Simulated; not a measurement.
**CH7BClNO: geometry relaxation (part 2 of 2)**

The same run, continued: CH7BClNO; RHF/6-31G*. The input holds or restrains some coordinates. It belongs to a series of runs on one base structure; here: pulled along the bonds that form and break, towards end B.

Geometry of the input (Å):
```
B  0.0000  0.0000  0.0000
C  0.0000  0.0000  1.9500
H  -0.9996  -0.3092  2.3205
H  0.7676  -0.7111  2.3205
H  0.2320  1.0203  2.3205
Cl 1.6108  0.0000  -0.9300
N  -1.3423  0.0000  -0.7750
H  -2.0112  -0.8164  -0.6764
H  -1.5914  0.8164  -1.4036
O  -0.2190  -1.6079  0.5392
H  -0.6224  -2.1606  -0.2037
H  -0.1495  -1.0979  1.5797
```

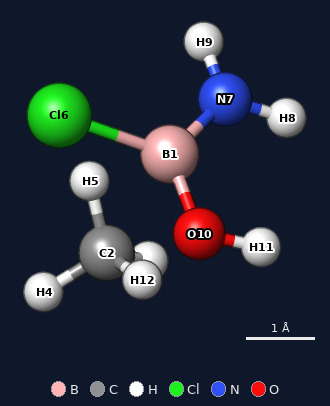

**Figure 1.** The geometry at step 10 of the log (ball-and-stick view, seen at a tilt; atoms are numbered from 1 in the order of the input).

## Trajectory as extended XYZ, continued
```
12
Properties=species:S:1:pos:R:3:forces:R:3 step=2 energy=-17831.42865
B    -0.0287   -0.1249   -0.1465   -2.5012  -5.0265   0.5628
C     0.0047    0.0365    2.1097   -0.5431  -0.8970  -1.5031
H    -1.0085   -0.2933    2.3417   -0.1515   0.8410   1.5865
H     0.7822   -0.6981    2.3472    0.5959   0.6318   2.0215
H     0.2377    1.0367    2.3538    0.3183   0.4694  -0.0407
Cl    1.6147    0.0141   -0.9348   -0.7843   0.9782   0.5687
N    -1.3517    0.0137   -0.7908    1.1877   1.3877   0.0226
H    -2.0024   -0.7828   -0.6825    0.8535   2.0165  -0.2936
H    -1.5948    0.8005   -1.3966   -0.1546  -1.2654   0.6643
O    -0.2033   -1.6302    0.3668    1.4326   1.3976   0.5220
H    -0.6327   -2.1902   -0.2360   -0.3813  -0.9303  -0.8823
H    -0.1421   -1.0483    1.7097    0.1281   0.3972  -3.2287
12
Properties=species:S:1:pos:R:3:forces:R:3 step=3 energy=-17831.93450
B    -0.0603   -0.2573   -0.2861   -1.1503  -4.3315  -0.5589
C     0.0027    0.0392    2.2396   -0.6911  -2.0627   0.3683
H    -1.0185   -0.2834    2.3831   -0.5948   0.8924   2.6739
H     0.7958   -0.6940    2.3963    0.9146   0.6195   3.1692
H     0.2437    1.0511    2.3447    0.3930   0.8752  -1.1239
Cl    1.6063    0.0315   -0.9300   -0.6755   1.0688   0.4358
N    -1.3499    0.0285   -0.7962    0.4745   0.8720  -0.0901
H    -1.9933   -0.7551   -0.6876    0.2826   1.5818  -0.2830
H    -1.5963    0.7920   -1.3911   -0.2802  -0.2970   0.1123
O    -0.1696   -1.6345    0.2017    2.3757   1.6760   1.8680
H    -0.6532   -2.2216   -0.2894   -1.3205  -1.5622  -1.8609
H    -0.1325   -0.9628    1.8567    0.2720   0.6677  -4.7107
12
Properties=species:S:1:pos:R:3:forces:R:3 step=4 energy=-17833.72847
B    -0.0747   -0.3935   -0.4113   -0.0011  -1.8125  -1.3164
C     0.0014    0.0418    2.3494   -0.4472  -2.1308   1.5581
H    -1.0343   -0.2557    2.5170   -0.0806   1.2659   3.0471
H     0.8140   -0.6765    2.5447    0.4832   1.3045   3.4826
H     0.2512    1.0805    2.2812    0.0315  -0.2847  -1.6207
Cl    1.5912    0.0804   -0.9187   -0.6355   0.9428   0.3158
N    -1.3465    0.0460   -0.8006    0.4595   0.0293   0.1957
H    -2.0007   -0.7096   -0.6955   -0.3509   1.0213  -0.2302
H    -1.5982    0.7995   -1.3882   -0.1447   0.2327  -0.1071
O    -0.0872   -1.6957    0.0304    0.6009  -1.1204   0.4415
H    -0.7092   -2.2868   -0.3664   -0.0396   0.1923  -0.0132
H    -0.1321   -0.8969    1.8997    0.1245   0.3595  -5.7533
12
Properties=species:S:1:pos:R:3:forces:R:3 step=5 energy=-17835.96113
B    -0.0710   -0.4617   -0.4533    0.3041  -1.8369  -1.5703
C    -0.0016    0.0310    2.3751   -0.5982  -3.7248   0.9353
H    -1.0267   -0.2079    2.6841    0.5714   1.2956   2.2440
H     0.8138   -0.6259    2.7255   -0.1648   1.5917   2.4519
H     0.2472    1.0606    2.2117   -0.0422  -0.2662  -1.1586
Cl    1.5695    0.1332   -0.9061   -0.6343   0.6985   0.3896
N    -1.3355    0.0498   -0.7965    0.5531  -0.4139   0.4314
H    -2.0193   -0.6714   -0.7010   -0.5311   0.6443  -0.1608
H    -1.5884    0.8095   -1.3794    0.1292   0.2465   0.0278
O    -0.0206   -1.8077   -0.1144    0.6527   0.6044   0.2207
H    -0.7530   -2.3195   -0.3931   -0.5183  -0.2463  -0.0485
H    -0.1395   -0.8563    1.7891    0.2782   1.4069  -3.7625
12
Properties=species:S:1:pos:R:3:forces:R:3 step=6 energy=-17837.57593
B    -0.0653   -0.5339   -0.4808    0.7757  -1.4903  -1.9669
C    -0.0090   -0.0110    2.3599   -0.6076  -3.0936   1.3246
H    -0.9962   -0.1447    2.8532    1.0405   0.8191   0.4900
H     0.8005   -0.5496    2.9047   -0.7075   1.2257   0.4299
H     0.2356    1.0170    2.1455   -0.0806  -0.2895  -0.6393
Cl    1.5386    0.1936   -0.8693   -0.5711   0.3844   0.3850
N    -1.3169    0.0379   -0.7777    0.1374  -0.6416   0.3907
H    -2.0477   -0.6368   -0.7037   -0.4481   0.4381  -0.0960
H    -1.5555    0.8172   -1.3482    0.3871   0.1629   0.2074
O     0.0414   -1.9079   -0.2620   -0.9502   0.8827   0.0063
H    -0.7996   -2.3468   -0.3993    0.6560   0.1220   0.2370
H    -0.1509   -0.8015    1.6194    0.3684   1.4799  -0.7688
12
Properties=species:S:1:pos:R:3:forces:R:3 step=7 energy=-17838.08512
B    -0.0611   -0.6004   -0.5201    0.8328  -0.7084  -1.3358
C    -0.0222   -0.0584    2.3048   -0.2875  -1.2853   2.0692
H    -0.9520   -0.0727    2.9141    0.6874   0.3653  -0.4564
H     0.7821   -0.4498    2.9681   -0.5133   0.6560  -0.5254
H     0.2091    0.9464    1.9661   -0.1066  -0.4318  -0.2590
Cl    1.5061    0.2727   -0.7438   -0.5387  -0.0938   0.0843
N    -1.3001    0.0241   -0.7428   -0.2796  -0.6315  -0.0566
H    -2.0860   -0.5940   -0.7024   -0.1661   0.4026  -0.0554
H    -1.5012    0.8685   -1.2389    0.4423  -0.0769   0.3306
O     0.0602   -1.9682   -0.3300   -1.1373   0.8648  -0.1250
H    -0.8011   -2.3934   -0.3969    0.8743   0.1483   0.1316
H    -0.1589   -0.8412    1.5635    0.1924   0.7908   0.1978
12
Properties=species:S:1:pos:R:3:forces:R:3 step=8 energy=-17838.25584
B    -0.0530   -0.6190   -0.5112    0.2940  -1.0529  -1.4674
C    -0.0434   -0.0834    2.2864   -0.0081  -0.6007   0.8596
H    -0.9556   -0.0577    2.8730   -0.0577   0.1175  -0.0223
H     0.7738   -0.3321    2.9572    0.0244   0.1666   0.0013
H     0.1382    0.8852    1.8436   -0.0502  -0.1695  -0.1978
Cl    1.4954    0.2623   -0.7284   -0.2812   0.0450   0.0932
N    -1.2873   -0.0110   -0.7787   -0.2635   0.2970   0.0546
H    -2.1391   -0.5248   -0.6847    0.0828   0.1328  -0.0345
H    -1.4366    0.9398   -1.0635    0.3218  -0.3941   0.2357
O     0.0695   -1.9846   -0.3389   -0.3682   0.8395   0.0083
H    -0.7684   -2.4308   -0.3958    0.2586   0.0165   0.0481
H    -0.1185   -0.9104    1.5829    0.0473   0.6023   0.4211
12
Properties=species:S:1:pos:R:3:forces:R:3 step=9 energy=-17838.27993
B    -0.0470   -0.6236   -0.5412    0.0972  -1.0752  -0.7703
C    -0.0580   -0.1132    2.2534    0.0748  -0.2259   0.6259
H    -0.9728   -0.0156    2.8311    0.0046   0.0283  -0.0467
H     0.7717   -0.2488    2.9484   -0.1373   0.1099  -0.1520
H     0.1034    0.7952    1.6743   -0.0826  -0.4136   0.2042
Cl    1.4782    0.3013   -0.6887   -0.1063  -0.0523  -0.1394
N    -1.2797    0.0056   -0.7548    0.5415  -1.7484   0.3500
H    -2.1414   -0.4661   -0.6541   -0.3713  -0.2766   0.0409
H    -1.3879    0.9401   -0.9433   -0.0363   2.0408  -0.3847
O     0.0796   -1.9849   -0.3413   -0.1065   0.9704  -0.2756
H    -0.7491   -2.4430   -0.3774    0.0590  -0.0240   0.0125
H    -0.1220   -1.0132    1.6351    0.0633   0.6667   0.5352
12
Properties=species:S:1:pos:R:3:forces:R:3 step=10 energy=-17838.32011
B    -0.0293   -0.6158   -0.5537    0.0546  -1.1509  -0.8060
C    -0.0832   -0.1571    2.2426    0.5347  -0.2022   0.5160
H    -1.0236   -0.0718    2.7750   -0.0587  -0.0655   0.0018
H     0.7387   -0.1049    2.9763   -0.4655  -0.0257  -0.4527
H     0.0020    0.6862    1.5525    0.0231  -0.4603   0.4334
Cl    1.4976    0.2831   -0.8062   -0.0945  -0.0451   0.0061
N    -1.2553    0.0338   -0.7330   -0.2815   0.2179  -0.0187
H    -2.1393   -0.4062   -0.5813    0.1741  -0.0099  -0.0109
H    -1.3408    1.0158   -0.8921    0.1607  -0.1732  -0.0136
O     0.0868   -1.9739   -0.3329   -0.1590   0.8863  -0.3215
H    -0.7481   -2.4255   -0.3264    0.1364   0.0525   0.0144
H    -0.0305   -1.1300    1.7206   -0.0243   0.9760   0.6516
12
Properties=species:S:1:pos:R:3:forces:R:3 step=11 energy=-17838.35176
B    -0.0589   -0.6242   -0.5388    0.0266  -1.0775  -0.8679
C    -0.0603   -0.1733    2.2581    0.1145  -0.2222   0.7956
H    -0.9911   -0.2648    2.8163    0.0938  -0.0055  -0.1030
H     0.7449    0.0258    2.9585   -0.0408  -0.0091   0.0210
H    -0.1306    0.6619    1.5801   -0.0408  -0.0386   0.0379
Cl    1.4745    0.2566   -0.7654    0.1635   0.0036  -0.0186
N    -1.2543    0.0581   -0.7855   -0.1026   0.0193   0.0714
H    -2.1551   -0.3322   -0.6184   -0.0081  -0.0013  -0.0392
H    -1.2721    1.0285   -1.0074    0.0011  -0.0417   0.0164
O     0.0309   -1.9769   -0.2907   -0.1895   0.8529  -0.3039
H    -0.8099   -2.4160   -0.3098    0.1075   0.0219   0.0295
H     0.1571   -1.1098    1.7448   -0.1252   0.4982   0.3608
12
Properties=species:S:1:pos:R:3:forces:R:3 step=12 energy=-17838.36622
B    -0.0695   -0.6174   -0.5481    0.0839  -1.1021  -0.7797
C    -0.0406   -0.1750    2.2502    0.1411  -0.3421   0.7165
H    -1.0366   -0.2821    2.6641   -0.0757  -0.0122   0.0053
H     0.6524    0.0034    3.0643    0.0157   0.0090   0.0472
H    -0.0233    0.6773    1.5931    0.0385   0.0161  -0.0320
Cl    1.4718    0.2447   -0.8323    0.0007  -0.0123   0.0086
N    -1.2710    0.0650   -0.7574    0.0045   0.0321   0.0219
H    -2.1684   -0.3417   -0.6178   -0.0303   0.0004   0.0108
H    -1.2968    1.0335   -0.9836   -0.0106  -0.0108  -0.0093
O     0.0247   -1.9658   -0.2799   -0.0785   0.8643  -0.3768
H    -0.8121   -2.4081   -0.2582   -0.0009  -0.0036   0.0357
H     0.2444   -1.1002    1.7471   -0.0883   0.5612   0.3518
12
Properties=species:S:1:pos:R:3:forces:R:3 step=13 energy=-17838.36422
B    -0.0712   -0.6282   -0.5613    0.0063  -1.0755  -0.6923
C    -0.0325   -0.1658    2.2314    0.2338  -0.1872   0.9542
H    -1.0909   -0.2957    2.4867    0.3943   0.0497  -0.0958
H     0.5441   -0.0344    3.1668   -0.4025  -0.1011  -0.6361
H     0.0801    0.7279    1.6216    0.0096  -0.2678   0.2507
Cl    1.4686    0.2255   -0.8867   -0.0631  -0.0314  -0.0103
N    -1.2780    0.0607   -0.7214   -0.0679   0.1439  -0.0295
H    -2.1752   -0.3415   -0.5515    0.1132   0.0291  -0.0096
H    -1.3105    1.0335   -0.9427    0.0183  -0.1671   0.0262
O     0.0244   -1.9761   -0.2899   -0.1538   0.8327  -0.3849
H    -0.8151   -2.4118   -0.2187    0.0914   0.0498   0.0186
H     0.3311   -1.0604    1.7073   -0.1796   0.7249   0.6086
12
Properties=species:S:1:pos:R:3:forces:R:3 step=14 energy=-17838.39510
B    -0.0843   -0.6193   -0.5726    0.0538  -1.1074  -0.7367
C    -0.0230   -0.1773    2.2197    0.2369  -0.2908   0.5633
H    -1.1014   -0.2717    2.2886    0.0247   0.0077  -0.0115
H     0.3885   -0.1173    3.2221   -0.0258  -0.0108   0.0125
H     0.2285    0.7318    1.6926   -0.0041  -0.0062   0.0066
Cl    1.4295    0.2314   -0.9869    0.0763   0.0660   0.0194
N    -1.2964    0.0614   -0.7122   -0.0270   0.0294   0.0596
H    -2.1869   -0.3447   -0.5295    0.0086   0.0002   0.0220
H    -1.3332    1.0332   -0.9234   -0.0063  -0.0244  -0.0347
O     0.0413   -1.9584   -0.2768   -0.2107   0.8328  -0.3681
H    -0.7852   -2.3846   -0.0965    0.0288  -0.0193  -0.0068
H     0.3976   -1.0510    1.7166   -0.1553   0.5228   0.4742
12
Properties=species:S:1:pos:R:3:forces:R:3 step=15 energy=-17838.38118 accepted=F
B    -0.1016   -0.6159   -0.5943    0.0796  -1.0521  -0.2924
C    -0.0012   -0.1877    2.1984    0.0288  -0.1440   0.8164
H    -1.0938   -0.2468    2.0954    0.5844   0.0321   0.0957
H     0.2562   -0.1675    3.2669   -0.1413   0.0391  -0.4775
H     0.3628    0.7260    1.7285   -0.1437  -0.2502   0.2060
Cl    1.4054    0.2563   -0.9947    0.0235   0.0050  -0.1116
N    -1.3199    0.0603   -0.6998   -0.0151   0.0282  -0.0962
H    -2.2036   -0.3448   -0.4816    0.0420   0.0071  -0.0178
H    -1.3661    1.0270   -0.9350   -0.0111  -0.0645  -0.0099
O     0.0418   -1.9436   -0.2527   -0.3499   0.7869  -0.5230
H    -0.7768   -2.3694   -0.0273    0.1533   0.0583  -0.0686
H     0.4718   -1.0604    1.7380   -0.2505   0.5540   0.4788
12
Properties=species:S:1:pos:R:3:forces:R:3 step=16 energy=-17838.39905
B    -0.0956   -0.6107   -0.5757    0.0440  -1.1163  -0.6159
C    -0.0030   -0.1855    2.2195    0.2100  -0.2293   0.7264
H    -1.0863   -0.2685    2.1948    0.1152   0.0048   0.0055
H     0.3204   -0.1513    3.2610   -0.0658   0.0129  -0.1994
H     0.2998    0.7331    1.7310   -0.0136  -0.0895   0.0605
Cl    1.4166    0.2452   -0.9972   -0.0031   0.0110   0.0036
N    -1.3128    0.0619   -0.7160   -0.0110   0.1025  -0.0031
H    -2.1990   -0.3428   -0.5083    0.0371   0.0107  -0.0044
H    -1.3589    1.0232   -0.9754    0.0005  -0.0974   0.0203
O     0.0331   -1.9440   -0.2521   -0.0696   0.9143  -0.4666
H    -0.7900   -2.3738   -0.0754   -0.0737  -0.0518   0.0151
H     0.4507   -1.0532    1.7354   -0.1699   0.5281   0.4580
12
Properties=species:S:1:pos:R:3:forces:R:3 step=17 energy=-17838.40017
B    -0.0966   -0.6124   -0.5780    0.0520  -1.0819  -0.5504
C    -0.0024   -0.1851    2.2159    0.2263  -0.2964   0.6356
H    -1.0823   -0.2692    2.1781    0.0114  -0.0007  -0.0017
H     0.3060   -0.1516    3.2566   -0.0054   0.0026  -0.0137
H     0.3056    0.7331    1.7365    0.0109  -0.0014  -0.0108
Cl    1.4154    0.2459   -0.9960   -0.0017   0.0018  -0.0156
N    -1.3129    0.0626   -0.7114    0.0070   0.0355  -0.0180
H    -2.1981   -0.3406   -0.4991    0.0086  -0.0019  -0.0019
H    -1.3593    1.0217   -0.9735   -0.0004  -0.0280   0.0040
O     0.0329   -1.9441   -0.2496   -0.1582   0.8477  -0.4750
H    -0.7915   -2.3756   -0.0735    0.0161  -0.0009  -0.0036
H     0.4582   -1.0510    1.7357   -0.1664   0.5236   0.4511
```

## Key numbers

- outcome: converged under the restraints of the input
- total energy: −17838.4002 eV
- mean-field energy: −17838.4002 eV
- largest force (length of the vector) at the end, held atoms and coordinates included: 1.215 eV/Å
- hardware: 1 thread of Arm Neoverse V1, 24 GiB of memory available, shared host
- wall time: 56 s
- peak memory: 0.18 GiB
